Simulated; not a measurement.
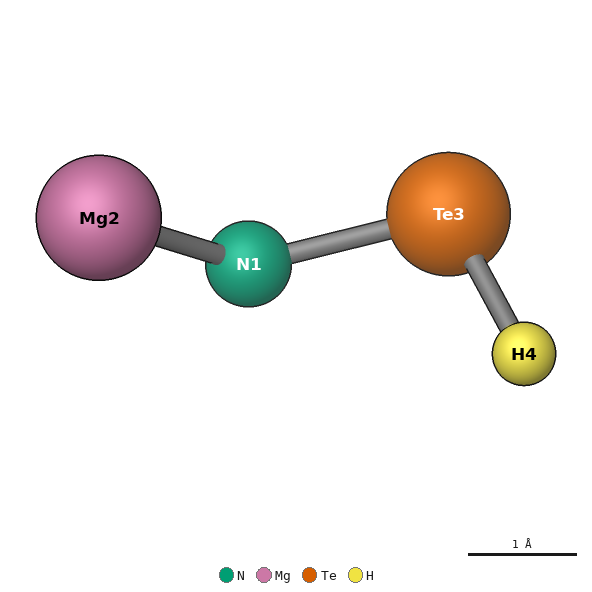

Atoms carry their numbers in the input. The geometry was computed by an optimisation with PBE0-D4/def2-TZVP. No frequency run is at hand to confirm it as a minimum.

Give the bond lengths.

```csv
bond,length (Å)
N1–Mg2,1.930
N1–Te3,1.912
Te3–H4,1.693
```

Cost: the PBE0-D4/def2-TZVP run behind this (4 atoms in its input) needed 16 s of wall time on 2 threads of Arm Neoverse V2. The host was shared with other jobs. The program was a development build.
